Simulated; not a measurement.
**Geometry relaxation of CH₆Ge**

CH₆Ge, computed with RKS BHLYP-D4/def2-SVP.

The input holds or restrains some coordinates. It belongs to a series of runs on one base structure; here: pulled along the bonds that form and break, towards end A.

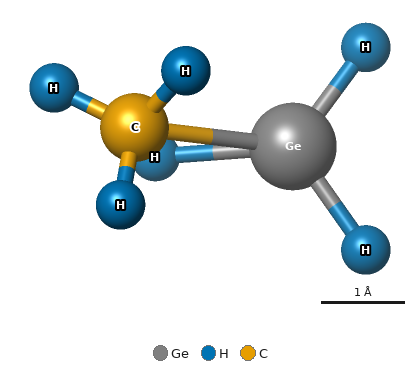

*The structure as given in the input (ball-and-stick view, seen at a tilt). Sticks mark near contacts.*

### Input file
```yaml
crystal:
  periodic: [false, false, false]
  atoms:
    - { symbol: Ge, position_ang: [0.0, 0.0, 0.0] }
    - { symbol: H, position_ang: [0.8769, 0.0, 1.5144] }
    - { symbol: C, position_ang: [2.0813, 0.0, 0.578] }
    - { symbol: H, position_ang: [2.429, -1.0463, 0.4498] }
    - { symbol: H, position_ang: [2.1298, 0.5276, -0.3974] }
    - { symbol: H, position_ang: [2.7332, 0.5187, 1.3114] }
    - { symbol: H, position_ang: [-0.73, 1.2648, -0.5162] }
    - { symbol: H, position_ang: [-0.73, -1.2648, -0.5162] }
basis:
  gaussian: { orbitals: def2-SVP }
hamiltonian:
  xc: { name: BHLYP }
  dispersion: d4
relax:
  f_tol: 0.15
  max_steps: 25
  restrain:
    - { distance: [1, 2], at: 2.31, k: 30.0 }
    - { distance: [0, 1], at: 1.55, k: 30.0 }
    - { distance: [0, 2], at: 1.96, k: 30.0 }
```

Launch command:
```bash
dft run input.yaml --threads 1 --pin off --max-ram 2048MiB --backend cpu --events-out ev --progress --plain --runs-dir out
```

### The program's output
```
The last accepted step is kept in [file] (removed where the run ends without a failure and the disk answers)
Engine: dft, aarch64-unknown-linux-gnu
Functional definition: BHLYP
  parameter a = 0.5
  exchange = (1 - a)*b88_x + a*exact_x
  correlation = lyp_c
837 factors; integrals over basis functions are off by at most 3.7e-4 eV
mean field evaluation 1: about -57635.7237 eV, gradient 3.4e1 eV
mean field evaluation 2: about -57634.5635 eV, gradient 3.9e1 eV
mean field evaluation 4: about -57638.8490 eV, gradient 1.5e0 eV
mean field evaluation 8: about -57638.8762 eV, gradient 2.4e-1 eV
mean field evaluation 16: about -57638.8770 eV, gradient 5.5e-5 eV
mean field -57638.87696567 eV, -2118.1896594544 hartree, gradient 5.5e-5 eV, S^2 0.000000; 0 other end points of the search recorded, 0 dependent functions left out
the calculation of the forces begins
reference -57638.87712252 eV, -2118.1896652184 hartree; 22, 22 occupied and 54, 54 virtual orbitals, 837 factors
relax step   1: F+E_penalty+E_count = -57638.99829675 eV  Δ(F+E_penalty+E_count) = +0.000e0 eV  max|allowed force component| = 3.258e0 eV/Å  E_restraint = 10.42965944 eV  max|allowed force component, restraints' pulls added| = 2.408e1 eV/Å  Δτ_max = 0.0000 Å  (27 SCF iters, accepted)
  distance H 1 - C 2 = 1.5256 Å
  distance Ge 0 - H 1 = 1.7500 Å
  distance Ge 0 - C 2 = 2.1601 Å
these checks for a lower state are left out or cut short: starts, cluster_reference, orbital_swaps, neighbouring_geometries, increment
837 factors; integrals over basis functions are off by at most 3.8e-4 eV
mean field -57640.08745420 eV, -2118.2341440872 hartree, gradient 1.1e-5 eV, S^2 0.000000; 0 other end points of the search recorded, 0 dependent functions left out
the calculation of the forces begins
reference -57640.08760935 eV, -2118.2341497889 hartree; 22, 22 occupied and 54, 54 virtual orbitals, 837 factors
relax step   2: F+E_penalty+E_count = -57640.20915589 eV  Δ(F+E_penalty+E_count) = -1.211e0 eV  max|allowed force component| = 3.292e0 eV/Å  E_restraint = 3.97637073 eV  max|allowed force component, restraints' pulls added| = 1.571e1 eV/Å  Δτ_max = 0.1949 Å  (29 SCF iters, accepted)
  distance H 1 - C 2 = 1.8353 Å
  distance Ge 0 - H 1 = 1.6443 Å
  distance Ge 0 - C 2 = 2.1357 Å
these checks for a lower state are left out or cut short: starts, cluster_reference, orbital_swaps, neighbouring_geometries, increment
837 factors; integrals over basis functions are off by at most 5.0e-4 eV
mean field -57641.19815607 eV, -2118.2749616283 hartree, gradient 5.1e-6 eV, S^2 0.000000; 0 other end points of the search recorded, 0 dependent functions left out
the calculation of the forces begins
reference -57641.19831333 eV, -2118.2749674074 hartree; 22, 22 occupied and 54, 54 virtual orbitals, 837 factors
relax step   3: F+E_penalty+E_count = -57641.32031793 eV  Δ(F+E_penalty+E_count) = -1.111e0 eV  max|allowed force component| = 2.656e0 eV/Å  E_restraint = 0.84088045 eV  max|allowed force component, restraints' pulls added| = 7.616e0 eV/Å  Δτ_max = 0.1949 Å  (28 SCF iters, accepted)
  distance H 1 - C 2 = 2.1116 Å
  distance Ge 0 - H 1 = 1.5819 Å
  distance Ge 0 - C 2 = 2.0853 Å
these checks for a lower state are left out or cut short: starts, cluster_reference, orbital_swaps, neighbouring_geometries, increment
837 factors; integrals over basis functions are off by at most 6.2e-4 eV
mean field evaluation 32: about -57642.3587 eV, gradient 8.4e0 eV
mean field -57642.55599797 eV, -2118.3248613977 hartree, gradient 1.8e-5 eV, S^2 0.000000; 0 other end points of the search recorded, 0 dependent functions left out
the calculation of the forces begins
reference -57642.55615559 eV, -2118.3248671902 hartree; 22, 22 occupied and 54, 54 virtual orbitals, 837 factors
relax step   4: F+E_penalty+E_count = -57642.67904206 eV  Δ(F+E_penalty+E_count) = -1.359e0 eV  max|allowed force component| = 1.904e0 eV/Å  E_restraint = 0.02291846 eV  max|allowed force component, restraints' pulls added| = 2.176e0 eV/Å  Δτ_max = 0.1983 Å  (27 SCF iters, accepted)
  distance H 1 - C 2 = 2.2995 Å
  distance Ge 0 - H 1 = 1.5572 Å
  distance Ge 0 - C 2 = 1.9970 Å
these checks for a lower state are left out or cut short: starts, cluster_reference, orbital_swaps, neighbouring_geometries, increment
837 factors; integrals over basis functions are off by at most 6.5e-4 eV
mean field -57643.20490896 eV, -2118.3487084366 hartree, gradient 7.5e-6 eV, S^2 0.000000; 0 other end points of the search recorded, 0 dependent functions left out
the calculation of the forces begins
reference -57643.20506466 eV, -2118.3487141585 hartree; 22, 22 occupied and 54, 54 virtual orbitals, 837 factors
relax step   5: F+E_penalty+E_count = -57643.32882320 eV  Δ(F+E_penalty+E_count) = -6.498e-1 eV  max|allowed force component| = 1.447e0 eV/Å  E_restraint = 0.04705537 eV  max|allowed force component, restraints' pulls added| = 5.122e-1 eV/Å  Δτ_max = 0.1948 Å  (26 SCF iters, accepted)
  distance H 1 - C 2 = 2.3616 Å
  distance Ge 0 - H 1 = 1.5340 Å
  distance Ge 0 - C 2 = 1.9453 Å
these checks for a lower state are left out or cut short: starts, cluster_reference, orbital_swaps, neighbouring_geometries, increment
837 factors; integrals over basis functions are off by at most 6.5e-4 eV
mean field -57643.26612644 eV, -2118.3509581375 hartree, gradient 7.8e-6 eV, S^2 0.000000; 0 other end points of the search recorded, 0 dependent functions left out
the calculation of the forces begins
reference -57643.26628146 eV, -2118.3509638344 hartree; 22, 22 occupied and 54, 54 virtual orbitals, 837 factors
relax step   6: F+E_penalty+E_count = -57643.39016217 eV  Δ(F+E_penalty+E_count) = -6.134e-2 eV  max|allowed force component| = 1.327e0 eV/Å  E_restraint = 0.06283555 eV  max|allowed force component, restraints' pulls added| = 2.306e-1 eV/Å  Δτ_max = 0.0907 Å  (26 SCF iters, accepted)
  distance H 1 - C 2 = 2.3683 Å
  distance Ge 0 - H 1 = 1.5289 Å
  distance Ge 0 - C 2 = 1.9413 Å
these checks for a lower state are left out or cut short: starts, cluster_reference, orbital_swaps, neighbouring_geometries, increment
837 factors; integrals over basis functions are off by at most 6.2e-4 eV
mean field -57643.29529171 eV, -2118.3520299414 hartree, gradient 5.8e-6 eV, S^2 0.000000; 0 other end points of the search recorded, 0 dependent functions left out
the calculation of the forces begins
reference -57643.29544665 eV, -2118.3520356353 hartree; 22, 22 occupied and 54, 54 virtual orbitals, 837 factors
relax step   7: F+E_penalty+E_count = -57643.41934961 eV  Δ(F+E_penalty+E_count) = -2.919e-2 eV  max|allowed force component| = 1.268e0 eV/Å  E_restraint = 0.05345702 eV  max|allowed force component, restraints' pulls added| = 9.560e-2 eV/Å  Δτ_max = 0.2000 Å  (26 SCF iters, accepted)
  distance H 1 - C 2 = 2.3629 Å
  distance Ge 0 - H 1 = 1.5284 Å
  distance Ge 0 - C 2 = 1.9428 Å
these checks for a lower state are left out or cut short: starts, cluster_reference, orbital_swaps, neighbouring_geometries, increment
837 factors; integrals over basis functions are off by at most 6.0e-4 eV
mean field evaluation 64: about -57643.2725 eV, gradient 2.4e-4 eV
mean field -57643.27245259 eV, -2118.3511906194 hartree, gradient 1.7e-5 eV, S^2 0.000000; 0 other end points of the search recorded, 0 dependent functions left out
the calculation of the forces begins
reference -57643.27260695 eV, -2118.3511962920 hartree; 22, 22 occupied and 54, 54 virtual orbitals, 837 factors
relax step   8: F+E_penalty+E_count = -57643.39659130 eV  Δ(F+E_penalty+E_count) = +2.276e-2 eV  max|allowed force component| = 1.254e0 eV/Å  E_restraint = 0.05925662 eV  max|allowed force component, restraints' pulls added| = 6.670e-1 eV/Å  Δτ_max = 0.1951 Å  (25 SCF iters, rejected (line search))
  distance H 1 - C 2 = 2.3692 Å
  distance Ge 0 - H 1 = 1.5388 Å
  distance Ge 0 - C 2 = 1.9422 Å
these checks for a lower state are left out or cut short: starts, cluster_reference, orbital_swaps, neighbouring_geometries, increment
837 factors; integrals over basis functions are off by at most 6.1e-4 eV
mean field -57643.29744179 eV, -2118.3521089556 hartree, gradient 6.7e-6 eV, S^2 0.000000; 0 other end points of the search recorded, 0 dependent functions left out
the calculation of the forces begins
reference -57643.29759652 eV, -2118.3521146418 hartree; 22, 22 occupied and 54, 54 virtual orbitals, 837 factors
relax step   9: F+E_penalty+E_count = -57643.42153622 eV  Δ(F+E_penalty+E_count) = -2.187e-3 eV  max|allowed force component| = 1.257e0 eV/Å  E_restraint = 0.05185553 eV  max|allowed force component, restraints' pulls added| = 7.926e-2 eV/Å  Δτ_max = 0.0659 Å  (26 SCF iters, accepted)
  distance H 1 - C 2 = 2.3616 Å
  distance Ge 0 - H 1 = 1.5281 Å
  distance Ge 0 - C 2 = 1.9422 Å
```

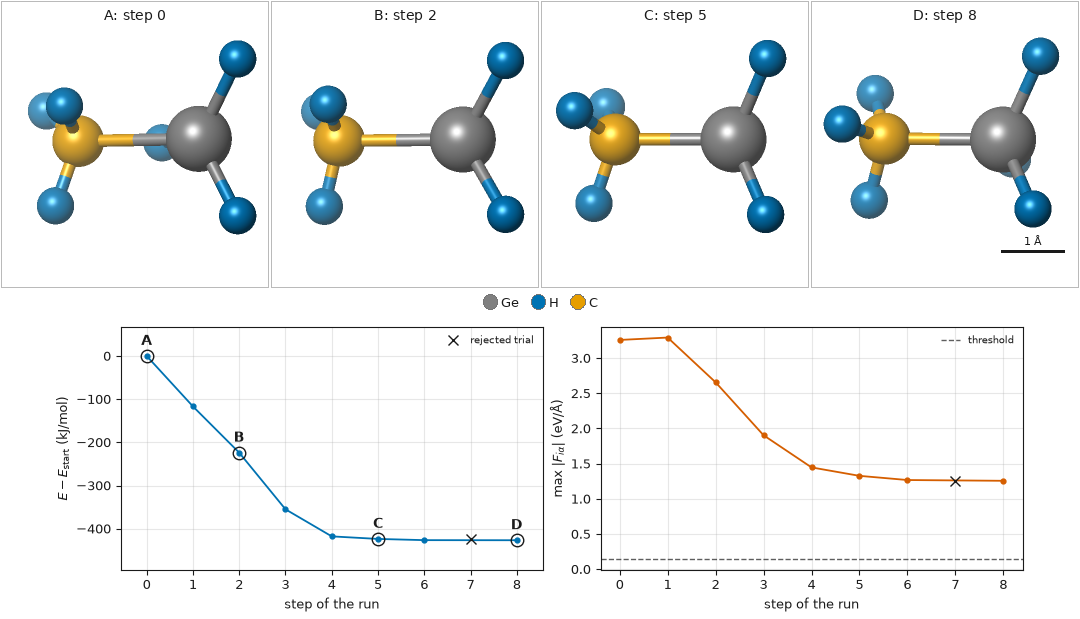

*Frames of the restrained relaxation (ball-and-stick view, seen at a tilt) above the curves, on which the letters mark them (the first geometry is step 0 here and step 1 in the log).*

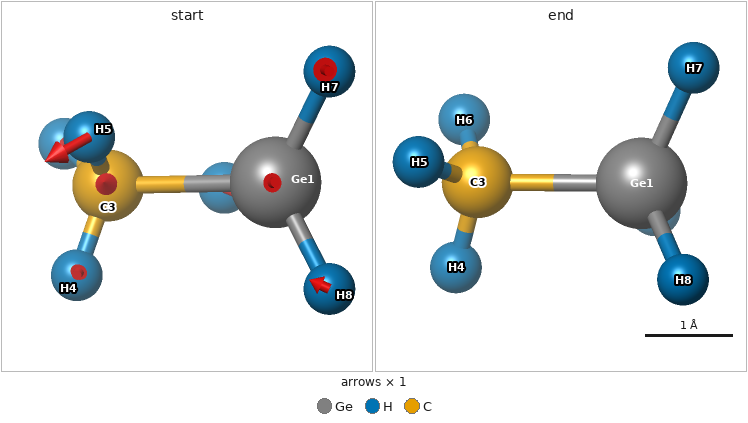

*Before (left) and after (right) the restrained relaxation, at one scale (ball-and-stick view, seen at a tilt). The red arrows give the displacements, at true length.*

After 8 geometry steps the energy has fallen by 426.8 kJ/mol. The largest force component goes from 3.3 to 1.3 eV/Å. The line search rejected the trial step at point 7 (counted from 0) and went back. The atom that moves furthest after the best rigid fit is H2 (0.71 Å). By element the largest moves are H 0.71 Å, C 0.33 Å, Ge 0.26 Å. Among the contacts that change: Ge1–H2 1.750 → 1.528 Å, Ge1–C3 2.160 → 1.942 Å, Ge1–H7 1.549 → 1.528 Å, C3–H5 1.110 → 1.095 Å. Among the angles that change: H2–Ge1–C3 44.4° → 84.9°, Ge1–C3–H5 78.9° → 118.2°, Ge1–C3–H6 138.0° → 106.7°. (Atoms are counted from 1 in the order of the input.)

```
837 factors; integrals over basis functions are off by at most 6.1e-4 eV
mean field -57643.29744179 eV, -2118.3521089556 hartree, gradient 6.7e-6 eV, S^2 0.000000; 1 other end points of the search recorded, 0 dependent functions left out
the calculation of the forces begins
reference -57643.29759652 eV, -2118.3521146418 hartree; 22, 22 occupied and 54, 54 virtual orbitals, 837 factors
Total energy: -57643.42169095 eV, -2118.3566750280 hartree
Atom 0 at     0.133259    -0.005591     0.222014 Å, force     0.595989    -0.073308     0.621595 eV/Å
Atom 1 at     0.257286    -0.253437     1.724760 Å, force    -1.256565    -0.114409     0.386313 eV/Å
Atom 2 at     2.074996     0.028924     0.243818 Å, force     0.724308     0.172365    -0.954284 eV/Å
Atom 3 at     2.403901    -0.944192     0.623438 Å, force    -0.026500     0.079263    -0.037173 eV/Å
Atom 4 at     2.598970     0.229065    -0.696470 Å, force    -0.019022    -0.019956     0.061778 eV/Å
Atom 5 at     2.367732     0.790710     0.973433 Å, force    -0.024670    -0.049804    -0.070134 eV/Å
Atom 6 at    -0.547884     1.318729    -0.118641 Å, force     0.002753    -0.005186    -0.014668 eV/Å
Atom 7 at    -0.498061    -1.164208    -0.548551 Å, force     0.003707     0.011035     0.006572 eV/Å
Dipole moment:     0.047952     0.011586    -0.075810 e Å
```

### Trajectory as extended XYZ (Å, eV, eV/Å), 9 frames, from step=1 to step=9
```
8
Properties=species:S:1:pos:R:3:forces:R:3 step=1 energy=-57638.99830
Ge    0.0000    0.0000    0.0000   -0.9893  -0.1405   2.6380
H     0.8769    0.0000    1.5144   -2.5010   0.0948  -0.8817
C     2.0813    0.0000    0.5780    1.4653  -0.3310  -3.2584
H     2.4290   -1.0463    0.4498   -0.1901   0.6983  -0.0465
H     2.1298    0.5276   -0.3974    1.5966  -0.2712   0.7321
H     2.7332    0.5187    1.3114   -1.3356  -0.0494   0.0820
H    -0.7300    1.2648   -0.5162    0.9890  -0.1447   0.3010
H    -0.7300   -1.2648   -0.5162    0.9651   0.1436   0.4335
8
Properties=species:S:1:pos:R:3:forces:R:3 step=2 energy=-57640.20916
Ge    0.0549   -0.0019    0.0690    0.0775  -0.1567   2.8055
H     0.6948    0.0014    1.5837   -3.2924   0.0272  -0.0891
C     2.1528   -0.0019    0.4691    0.3071  -0.1716  -0.9406
H     2.4351   -1.0516    0.4388    0.2585   0.0698  -0.5400
H     2.1612    0.5395   -0.4264    2.3918   0.5694  -1.6088
H     2.7128    0.5151    1.3032   -1.6655  -0.3172  -0.6212
H    -0.7103    1.2563   -0.5076    0.9778  -0.4861   0.4818
H    -0.7110   -1.2570   -0.5059    0.9451   0.4651   0.5123
8
Properties=species:S:1:pos:R:3:forces:R:3 step=3 energy=-57641.32032
Ge    0.1231   -0.0046    0.1362   -0.1321  -0.0784   1.8324
H     0.5189    0.0015    1.6677   -2.6563  -0.0341   0.1571
C     2.1939   -0.0024    0.3818   -0.8078  -0.2491   1.2093
H     2.4437   -1.0552    0.4225    0.4750  -0.1020  -0.8032
H     2.2177    0.5554   -0.4792    2.4601   0.9211  -2.5182
H     2.6752    0.5068    1.2846   -1.5077  -0.4151  -1.2099
H    -0.6905    1.2407   -0.4951    1.1004  -0.7012   0.6732
H    -0.6919   -1.2422   -0.4946    1.0685   0.6587   0.6592
8
Properties=species:S:1:pos:R:3:forces:R:3 step=4 energy=-57642.67904
Ge    0.1517   -0.0055    0.2054   -0.1024   0.0044   1.1293
H     0.3392   -0.0037    1.7513   -1.9038  -0.0614   0.0921
C     2.1449   -0.0025    0.3274   -0.3074   0.4393  -0.5905
H     2.4654   -1.0464    0.3847    0.2435   0.1296  -0.6993
H     2.3559    0.5718   -0.5660    1.4410  -0.4032  -0.3227
H     2.5870    0.4898    1.2299   -0.9805  -0.0786  -0.7224
H    -0.6254    1.2144   -0.4538    0.8094  -0.4198   0.5753
H    -0.6284   -1.2179   -0.4551    0.8002   0.3897   0.5382
8
Properties=species:S:1:pos:R:3:forces:R:3 step=5 energy=-57643.32882
Ge    0.1256   -0.0015    0.2429    0.4069  -0.0170   0.5104
H     0.2527   -0.0244    1.7714   -1.4469  -0.0562   0.2744
C     2.0708    0.0082    0.2645    1.1861   0.4190  -1.3194
H     2.4539   -1.0175    0.3259   -0.0751   0.0718  -0.1590
H     2.5402    0.5226   -0.6053   -0.1371  -0.4875   0.5122
H     2.4131    0.5109    1.1786   -0.2479   0.0473  -0.2438
H    -0.5350    1.2525   -0.3696    0.1447  -0.1651   0.2459
H    -0.5310   -1.2509   -0.3846    0.1694   0.1876   0.1793
8
Properties=species:S:1:pos:R:3:forces:R:3 step=6 energy=-57643.39016
Ge    0.1285   -0.0007    0.2312    0.5093  -0.0143   0.6000
H     0.2412   -0.0746    1.7541   -1.3270  -0.0681   0.3574
C     2.0696    0.0155    0.2518    1.0195   0.1808  -1.1423
H     2.4428   -1.0080    0.3723   -0.0950   0.0586   0.0182
H     2.5752    0.4500   -0.6252   -0.1167  -0.1585   0.1965
H     2.3740    0.5813    1.1369   -0.0587   0.0118  -0.1282
H    -0.5295    1.2786   -0.2996    0.0347  -0.0837   0.0890
H    -0.5116   -1.2421   -0.3977    0.0338   0.0734   0.0093
8
Properties=species:S:1:pos:R:3:forces:R:3 step=7 energy=-57643.41935
Ge    0.1334   -0.0014    0.2275    0.5756  -0.0753   0.5479
H     0.2602   -0.2157    1.7355   -1.2675  -0.0829   0.3790
C     2.0759    0.0275    0.2430    0.6556   0.1562  -0.9324
H     2.4084   -0.9636    0.5629   -0.0159   0.0074   0.0009
H     2.6000    0.2835   -0.6809    0.0002  -0.0157  -0.0177
H     2.3666    0.7413    1.0170    0.0030   0.0198  -0.0381
H    -0.5504    1.3077   -0.1710    0.0288  -0.0166   0.0501
H    -0.5039   -1.1792   -0.5102    0.0202   0.0071   0.0103
8
Properties=species:S:1:pos:R:3:forces:R:3 step=8 energy=-57643.39659 accepted=F
Ge    0.1359   -0.0053    0.2181    0.4833  -0.1289   0.6871
H     0.2639   -0.3473    1.7130   -1.2536  -0.0558   0.2041
C     2.0776    0.0351    0.2372    1.0717   0.1009  -0.6422
H     2.3834   -0.9083    0.7465   -0.0989   0.6670  -0.4136
H     2.6127    0.1217   -0.7297   -0.2131  -0.0157   0.5114
H     2.3617    0.8894    0.8901   -0.0693  -0.5202  -0.3916
H    -0.5552    1.3436   -0.0332    0.0598  -0.1508  -0.0220
H    -0.4898   -1.1289   -0.6182    0.0201   0.1036   0.0668
8
Properties=species:S:1:pos:R:3:forces:R:3 step=9 energy=-57643.42154
Ge    0.1333   -0.0056    0.2220    0.5960  -0.0733   0.6216
H     0.2573   -0.2534    1.7248   -1.2566  -0.1144   0.3863
C     2.0750    0.0289    0.2438    0.7243   0.1724  -0.9543
H     2.4039   -0.9442    0.6234   -0.0265   0.0793  -0.0372
H     2.5990    0.2291   -0.6965   -0.0190  -0.0200   0.0618
H     2.3677    0.7907    0.9734   -0.0247  -0.0498  -0.0701
H    -0.5479    1.3187   -0.1186    0.0028  -0.0052  -0.0147
H    -0.4981   -1.1642   -0.5486    0.0037   0.0110   0.0066
```

### Summary

```tsv
quantity	value
outcome	converged under the restraints of the input
total energy	−57643.4217 eV
mean-field energy	−57643.2976 eV
largest force (length of the vector) at the end, held atoms and coordinates included	1.320 eV/Å
hardware	1 thread of Arm Neoverse V1, 24 GiB of memory available, shared host
wall time	24 s
peak memory	0.14 GiB
```
